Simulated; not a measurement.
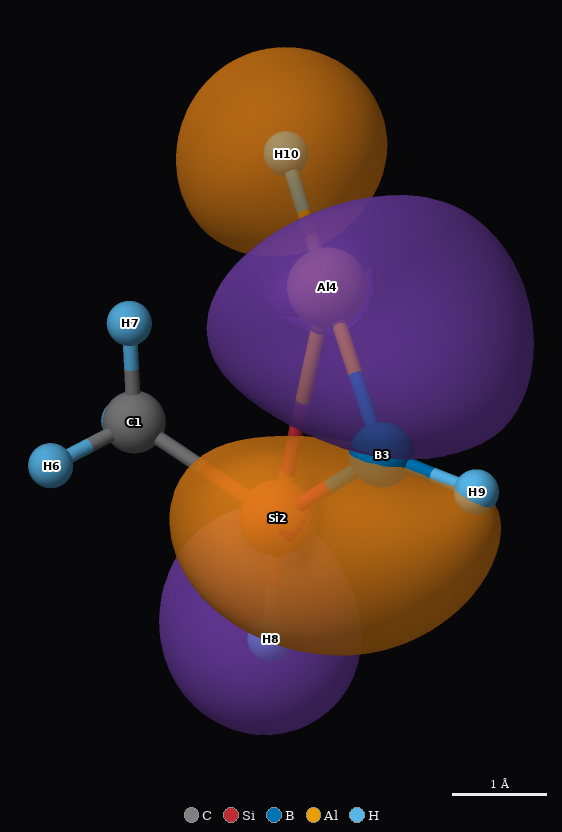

The picture shows: CH₆AlBSi. The HOMO−1 at ±0.06 Å⁻³ᐟ² (orange and purple are the two phases), seen at a tilt.

Geometry: PBE0-D4/def2-TZVP.

These are results of RKS PBE0-D4/def2-TZVPP, not measurements.

```tsv
atom	x (Å)	y (Å)	z (Å)
C	-0.9690	0.4789	-0.7642
Si	-0.5106	-0.8565	0.5169
B	0.9916	-0.5933	1.5763
Al	1.6926	0.4594	0.0571
H	-1.2561	0.0248	-1.7150
H	-1.8221	1.0470	-0.3823
H	-0.2138	1.2474	-1.0001
H	-1.6086	-1.8672	0.4892
H	1.5165	-1.2480	2.4177
H	2.2624	1.2564	-1.1926
```

Question: Describe this orbital and give its energy.

Answer: Its weight (Hirshfeld) is mainly on B3 (about 35 %), Al4 (about 25 %), Si2 (about 20 %), H10 (about 10 %) and H8 (about 5 %). Its energy is −6.87 eV.

Time and hardware: the PBE0-D4/def2-TZVPP single point behind this (10 atoms in its input) took 4.9 s of wall time on 2 threads of Arm Neoverse V1. The host was shared, and the program was a development build.
